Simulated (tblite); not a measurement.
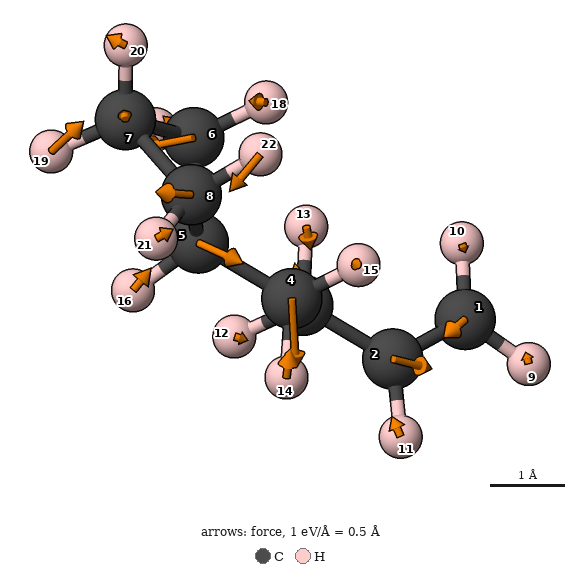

Starting geometry of C$_{8}$H$_{14}$ with the computed forces as orange arrows. Style: ball-and-stick. Shown from a free direction.

These are results of GFN2-xTB geometry optimisation, gas phase in tblite, not measurements. 

**What follows when this structure is relaxed?**

It isn't relaxed: the largest force vector, on a C atom, is 2.11 eV/Å. The final displacements have little in common with the starting forces (cosine between the two patterns 0.23). An H atom moves most after the best rigid fit: 0.83 Å. By element the largest moves are H 0.83 Å, C 0.30 Å. Near-neighbour distances that change, for instance: C–H 1.129 → 1.088 Å, C–C 1.496 → 1.520 Å, C–H 1.112 → 1.091 Å, C–C 1.474 → 1.495 Å. Bond angles that change, for instance: H–C–H 117.3° → 108.9°, H–C–H 115.6° → 108.8°, C–C–H 106.5° → 112.7°. Among other motions, torsion angles change about C–C by about 25°, C–C by about 25°, C–C by about 25°. Over 103 geometry steps the energy falls by 76.8 kJ/mol. The run took 0.73 s on 1 thread of Arm Neoverse V1, on a shared host.
